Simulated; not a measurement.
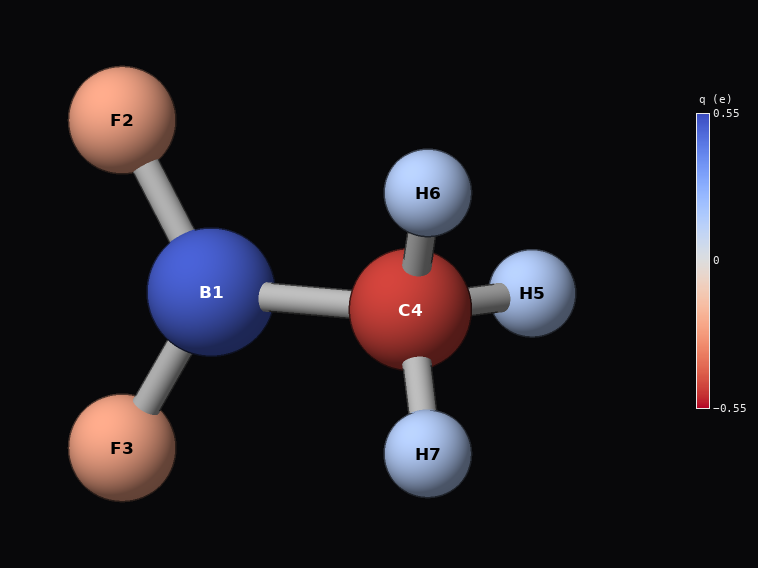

Atoms are coloured by their Mulliken charges. Computed geometry: PBE0-D4/def2-TZVP optimisation. Method: RKS PBE0-D4/def2-TZVP.

List the Mulliken charges.

| atom | value (e) |
| --- | --- |
| B1 | 0.50 |
| F2 | −0.24 |
| F3 | −0.24 |
| C4 | −0.47 |
| H5 | 0.15 |
| H6 | 0.15 |
| H7 | 0.15 |

Mulliken values depend strongly on the basis set and can even reverse the polarity of a bond.

The PBE0-D4/def2-TZVP relaxation behind this (7 atoms in its input) took 8 s (wall time) on 4 threads of Arm Neoverse V2. The host was shared, and the program was a development build.
